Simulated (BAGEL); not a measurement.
# triplet CHBFO+: levels of theory compared

Wanted: a comparison of 4 runs (UHF/STO-3G, UHF/3-21G, ROHF/6-31G*, ROHF/def2-SVPD) of triplet CHBFO+. 

The calculation is run with BAGEL 1.2.2.

### Step 1. Starting point

CHBFO+: 5 atoms, total charge +1, spin state triplet. As SMILES of the parent species, `[O+]#CBF`. The coordinates come from a GFN2-xTB relaxation. That shape belongs to the parent species and isn't relaxed for this state.

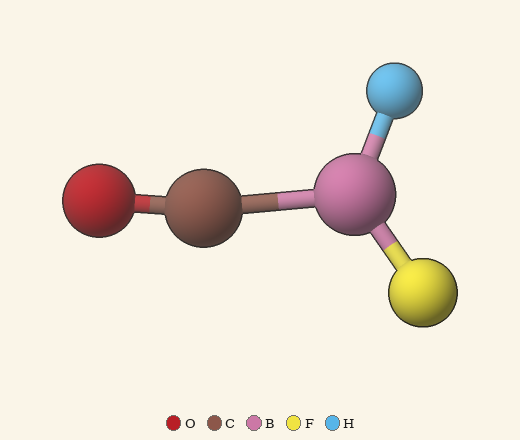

The structure, seen from a chosen angle (oxygen red, carbon brown, boron pink, fluorine yellow, hydrogen blue).

### Step 2. The energy at UHF/STO-3G (density fitting with qzvpp-jkfit) (run 1)

File calc.json:

```json
{ "bagel" : [

{
  "title" : "molecule",
  "basis" : "sto-3g",
  "df_basis" : "qzvpp-jkfit",
  "angstrom" : true,
  "geometry" : [
    { "atom" : "O", "xyz" : [       0.493970,      -1.218080,       1.588380 ] },
    { "atom" : "C", "xyz" : [       0.146750,      -0.620160,       0.729320 ] },
    { "atom" : "B", "xyz" : [      -0.132910,       0.380610,      -0.483230 ] },
    { "atom" : "F", "xyz" : [      -1.214410,       0.281190,      -1.136490 ] },
    { "atom" : "H", "xyz" : [       0.706590,       1.176430,      -0.697970 ] }
  ]
},

{
  "title" : "uhf",
  "charge" : 1,
  "nopen" : 2
},

{
  "title" : "print",
  "file" : "orbitals.molden",
  "orbitals" : true
}

]}
```

The run is started by

```
$ BAGEL_NUM_THREADS=1 BAGEL calc.json > calc.out
```

Output:

```text
* using 1 threads per process

  ===============================================================
  ===============================================================

  *** Geometry ***

  { "atom" : "O", "xyz" : [      0.933468,     -2.301838,      3.001603 ] },
  { "atom" : "C", "xyz" : [      0.277317,     -1.171933,      1.378215 ] },
  { "atom" : "B", "xyz" : [     -0.251163,      0.719249,     -0.913172 ] },
  { "atom" : "F", "xyz" : [     -2.294902,      0.531372,     -2.147655 ] },
  { "atom" : "H", "xyz" : [      1.335262,      2.223131,     -1.318972 ] },

  Number of auxiliary basis functions:      322

  Since a DF basis is specified, we compute 2- and 3-index integrals:
    o Being stored without compression. Storage requirement is 0.001 GB

  Number of basis functions:       21
  Number of electrons      :       29

    * METHOD: MOLECULE                             0.07

  *** Open-shell HF ***

  === Nuclear Repulsion ===
    88.9641229461

      * DIIS with orbital gradients will be used.

  === UHF iteration (sto-3g) ===
      0       -233.66037547          0.06243089           0.01
      1       -233.74306740          0.04990157           0.01
      2       -233.78219906          0.03530969           0.01
      3       -233.81648836          0.00703389           0.01
      4       -233.82627297          0.00629132           0.01
      5       -233.83283720          0.00524008           0.01
      6       -233.84365961          0.00147170           0.01
      7       -233.84443610          0.00084319           0.01
      8       -233.84480367          0.00042341           0.01
      9       -233.84495217          0.00025762           0.01
     10       -233.84500997          0.00015801           0.01
     11       -233.84504639          0.00010479           0.01
     12       -233.84507121          0.00006762           0.01
     13       -233.84509114          0.00004563           0.01
     14       -233.84510051          0.00003127           0.01
     15       -233.84510532          0.00002452           0.01
     16       -233.84510759          0.00001912           0.01
     17       -233.84510959          0.00001115           0.01
     18       -233.84511002          0.00000805           0.01
     19       -233.84511009          0.00000678           0.01
     20       -233.84511012          0.00000530           0.01
     21       -233.84511011          0.00000375           0.01
     22       -233.84511010          0.00000261           0.01
     23       -233.84511011          0.00000196           0.01
     24       -233.84511011          0.00000171           0.01
     25       -233.84511013          0.00000070           0.01
     26       -233.84511013          0.00000052           0.01
     27       -233.84511013          0.00000042           0.01
     28       -233.84511013          0.00000037           0.01
     29       -233.84511013          0.00000030           0.01
     30       -233.84511013          0.00000024           0.01
     31       -233.84511013          0.00000018           0.01
     32       -233.84511013          0.00000012           0.01
     33       -233.84511013          0.00000008           0.01
     34       -233.84511013          0.00000004           0.01
     35       -233.84511013          0.00000004           0.01
     36       -233.84511013          0.00000004           0.01
     37       -233.84511013          0.00000003           0.01
     38       -233.84511013          0.00000002           0.01
     39       -233.84511013          0.00000002           0.01
     40       -233.84511013          0.00000001           0.01
     41       -233.84511013          0.00000001           0.01
    * SCF iteration converged.

    * S^2 (UHF) is 2.0280

    * Permanent dipole moment:
           (    0.404978,    -0.391450,     0.685686) a.u.

    * METHOD: UHF                                  0.42

    * METHOD: PRINT                                0.00

  ===============================================================
```

It took 0.63 s on 1 thread of Arm Neoverse V1, shared host.

### Step 3. The energy at UHF/3-21G (density fitting with qzvpp-jkfit) (run 2)

File hf.json:

```json
{ "bagel": [

{
  "title": "molecule",
  "basis": "3-21g",
  "df_basis": "qzvpp-jkfit",
  "angstrom": true,
  "geometry": [
    { "atom": "O", "xyz": [    0.493970,   -1.218080,    1.588380 ] },
    { "atom": "C", "xyz": [    0.146750,   -0.620160,    0.729320 ] },
    { "atom": "B", "xyz": [   -0.132910,    0.380610,   -0.483230 ] },
    { "atom": "F", "xyz": [   -1.214410,    0.281190,   -1.136490 ] },
    { "atom": "H", "xyz": [    0.706590,    1.176430,   -0.697970 ] }
  ]
},
{
  "title": "uhf",
  "charge": 1,
  "nopen": 2
},
{
  "title": "print",
  "file": "orbitals.molden",
  "orbitals": true
}

]}
```

The run is started by

```
$ BAGEL_NUM_THREADS=1 BAGEL hf.json > hf.out
```

Output:

```text
* using 1 threads per process

  ===============================================================
  ===============================================================

  *** Geometry ***

  { "atom" : "O", "xyz" : [      0.933468,     -2.301838,      3.001603 ] },
  { "atom" : "C", "xyz" : [      0.277317,     -1.171933,      1.378215 ] },
  { "atom" : "B", "xyz" : [     -0.251163,      0.719249,     -0.913172 ] },
  { "atom" : "F", "xyz" : [     -2.294902,      0.531372,     -2.147655 ] },
  { "atom" : "H", "xyz" : [      1.335262,      2.223131,     -1.318972 ] },

  Number of auxiliary basis functions:      322

  Since a DF basis is specified, we compute 2- and 3-index integrals:
    o Being stored without compression. Storage requirement is 0.004 GB

  Number of basis functions:       38
  Number of electrons      :       29

    * METHOD: MOLECULE                             0.07

  *** Open-shell HF ***

  === Nuclear Repulsion ===
    88.9641229461

      * DIIS with orbital gradients will be used.

  === UHF iteration (3-21g) ===
      0       -235.41850367          0.07708795           0.02
      1       -235.50286973          0.07482166           0.02
      2       -235.54413175          0.06414394           0.02
      3       -235.63518072          0.00492934           0.02
      4       -235.63817614          0.00336013           0.02
      5       -235.64025890          0.00227340           0.02
      6       -235.64158751          0.00135049           0.02
      7       -235.64243333          0.00058487           0.02
      8       -235.64263658          0.00026045           0.02
      9       -235.64268610          0.00010932           0.02
     10       -235.64270388          0.00005745           0.02
     11       -235.64271108          0.00004409           0.02
     12       -235.64271794          0.00004335           0.02
     13       -235.64272875          0.00003791           0.02
     14       -235.64274110          0.00003257           0.02
     15       -235.64274788          0.00002728           0.02
     16       -235.64275038          0.00001938           0.02
     17       -235.64275056          0.00001221           0.02
     18       -235.64275047          0.00000782           0.02
     19       -235.64275060          0.00000703           0.02
     20       -235.64275066          0.00000583           0.02
     21       -235.64275067          0.00000456           0.02
     22       -235.64275068          0.00000358           0.02
     23       -235.64275068          0.00000197           0.02
     24       -235.64275068          0.00000130           0.02
     25       -235.64275068          0.00000088           0.02
     26       -235.64275068          0.00000069           0.02
     27       -235.64275069          0.00000062           0.02
     28       -235.64275069          0.00000056           0.02
     29       -235.64275069          0.00000050           0.02
     30       -235.64275069          0.00000034           0.02
     31       -235.64275070          0.00000023           0.02
     32       -235.64275070          0.00000018           0.02
     33       -235.64275070          0.00000013           0.02
     34       -235.64275070          0.00000011           0.02
     35       -235.64275070          0.00000008           0.02
     36       -235.64275070          0.00000006           0.02
     37       -235.64275070          0.00000004           0.02
     38       -235.64275070          0.00000004           0.02
     39       -235.64275070          0.00000003           0.02
     40       -235.64275070          0.00000002           0.02
     41       -235.64275070          0.00000001           0.02
     42       -235.64275070          0.00000001           0.02
    * SCF iteration converged.

    * S^2 (UHF) is 2.0273

    * Permanent dipole moment:
           (   -0.986475,    -1.130686,     0.462060) a.u.

    * METHOD: UHF                                  0.97

    * METHOD: PRINT                                0.00

  ===============================================================
```

Wall time 1.2 s (1 thread of Arm Neoverse V1, shared host).

Run 3 isn't shown in full; the table further down has it.

### Step 4. The energy at ROHF/def2-SVPD (density fitting with qzvpp-jkfit) (run 4)

File calc.json:

```json
{ "bagel": [

{
  "title": "molecule",
  "basis": "def2-svpd.json",
  "df_basis": "qzvpp-jkfit",
  "angstrom": true,
  "geometry": [
    { "atom": "O", "xyz": [    0.493970,   -1.218080,    1.588380 ] },
    { "atom": "C", "xyz": [    0.146750,   -0.620160,    0.729320 ] },
    { "atom": "B", "xyz": [   -0.132910,    0.380610,   -0.483230 ] },
    { "atom": "F", "xyz": [   -1.214410,    0.281190,   -1.136490 ] },
    { "atom": "H", "xyz": [    0.706590,    1.176430,   -0.697970 ] }
  ]
},
{ "title": "rohf", "charge": 1, "nopen": 2 },
{ "title": "print", "file": "orbitals.molden", "orbitals": true }

]}
```

The basis set def2-SVPD is read from a file made from the Basis Set Exchange's data (not shown).

The run is started by

```
$ BAGEL_NUM_THREADS=1 BAGEL calc.json > calc.out
```

Output:

```text
* using 1 threads per process

  ===============================================================
  ===============================================================

  *** Geometry ***

  { "atom" : "O", "xyz" : [      0.933468,     -2.301838,      3.001603 ] },
  { "atom" : "C", "xyz" : [      0.277317,     -1.171933,      1.378215 ] },
  { "atom" : "B", "xyz" : [     -0.251163,      0.719249,     -0.913172 ] },
  { "atom" : "F", "xyz" : [     -2.294902,      0.531372,     -2.147655 ] },
  { "atom" : "H", "xyz" : [      1.335262,      2.223131,     -1.318972 ] },

  Number of auxiliary basis functions:      322

  Since a DF basis is specified, we compute 2- and 3-index integrals:
    o Being stored without compression. Storage requirement is 0.023 GB

  Number of basis functions:       94
  Number of electrons      :       29

    * METHOD: MOLECULE                             0.11

  *** Open-shell HF ***

  === Nuclear Repulsion ===
    88.9641229461

      * DIIS with orbital gradients will be used.

  === ROHF iteration (def2-svpd.json) ===
      0       -236.43282770          0.05155536           0.07
      1       -236.52959885          0.04896473           0.07
      2       -236.61227265          0.03888705           0.07
      3       -236.77282828          0.00355411           0.07
      4       -236.77667738          0.00262252           0.07
      5       -236.77986985          0.00194313           0.07
      6       -236.78283020          0.00112159           0.07
      7       -236.78421570          0.00040125           0.07
      8       -236.78460665          0.00017365           0.07
      9       -236.78465714          0.00006625           0.07
     10       -236.78469103          0.00003607           0.06
     11       -236.78469733          0.00002071           0.06
     12       -236.78470047          0.00000847           0.07
     13       -236.78469980          0.00000330           0.06
     14       -236.78469933          0.00000201           0.06
     15       -236.78469927          0.00000112           0.07
     16       -236.78469916          0.00000066           0.06
     17       -236.78469912          0.00000042           0.07
     18       -236.78469914          0.00000023           0.07
     19       -236.78469918          0.00000010           0.07
     20       -236.78469920          0.00000005           0.07
     21       -236.78469921          0.00000003           0.07
     22       -236.78469921          0.00000002           0.07
     23       -236.78469921          0.00000001           0.07
    * SCF iteration converged.

    * S^2 (ROHF) is 2.0000

    * Permanent dipole moment:
           (   -1.125211,    -1.161026,     0.395497) a.u.

    * METHOD: ROHF                                 1.73

    * METHOD: PRINT                                0.02

  ===============================================================
```

Run time: 2 s. Hardware: 1 thread of Arm Neoverse V1, shared host.

### Step 5. Overview of the runs

| run | level | energy (Eh) | ⟨S²⟩ | wall time |
| --- | --- | --- | --- | --- |
| 1 | UHF/STO-3G (density fitting with qzvpp-jkfit) | -233.845110 | 2.028 | 0.63 s |
| 2 | UHF/3-21G (density fitting with qzvpp-jkfit) | -235.642751 | 2.027 | 1.2 s |
| 3 | ROHF/6-31G* (density fitting with qzvpp-jkfit, spherical functions) | -236.955240 | 2.000 | 1.2 s |
| 4 | ROHF/def2-SVPD (density fitting with qzvpp-jkfit) | -236.784699 | 2.000 | 2 s |

### Step 6. Outcome

```
           quantity          value
run 4: total energy  -236.78470 Eh
        run 4: ⟨S²⟩          2.000
```

In words: In run 1 the basis is minimal, so the values are rough. All runs together took 5 s, the longest 2 s.
